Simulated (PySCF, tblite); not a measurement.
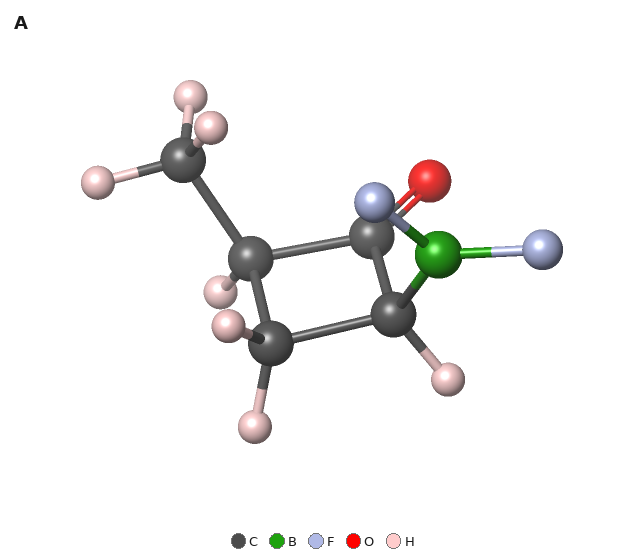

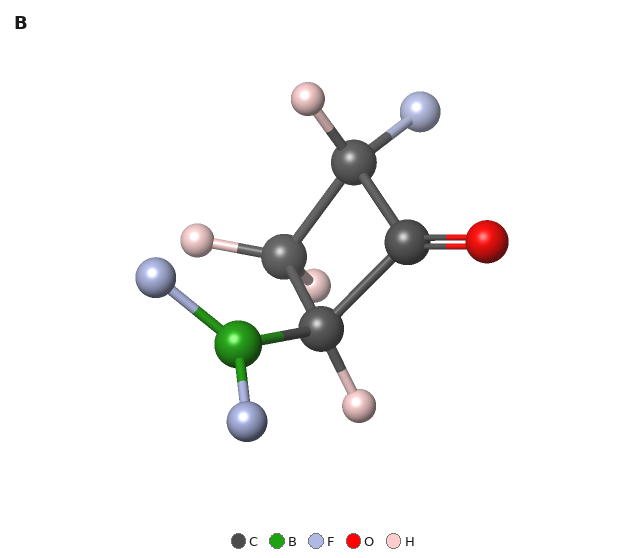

Two related species, optimised with GFN2-xTB; properties computed with PySCF 2.14.0. Both: charge 0, singlet.

> Identify both.

A is C5H7BF2O (C[C@@H]1C[C@H](B(F)F)C1=O), B is C4H4BF3O (O=C1[C@@H](B(F)F)C[C@@H]1F).

Compare them. With PBE0/pcSseg-1: dipole moment (D), HOMO–LUMO gap (eV), HOMO energy (Kohn–Sham orbital) (eV), shielding of B (ppm), Hirshfeld charge of B (e), IAO charge of B (e). With GFN2-xTB: mean B–C length (Å), mean B–F length (Å).

```csv
quantity,A,B
dipole moment (D),3.37,2.80
HOMO–LUMO gap (eV),6.40,6.20
HOMO energy (Kohn–Sham orbital) (eV),−7.44,−7.88
shielding of B (ppm),75.0,75.3
Hirshfeld charge of B (e),0.32,0.32
IAO charge of B (e),0.74,0.74
mean B–C length (Å),1.573,1.578
mean B–F length (Å),1.317,1.314
```

Each is one conformer, and GFN2-xTB frequency runs at these geometries show minima.

The geometry is semi-empirical. Around B such bond lengths and angles can be off by a tenth of an ångström or more and by several degrees, and values that hang on the shape move with them.

Wall-clock times with 13 to 16 atoms in the input: PBE0/pcSseg-1 NMR shielding in PySCF (2 runs), 26 to 35 s each. They ran on one thread of Arm Neoverse V1. Each time covers all that its run computed. The hosts were shared with other jobs, which can slow a run.
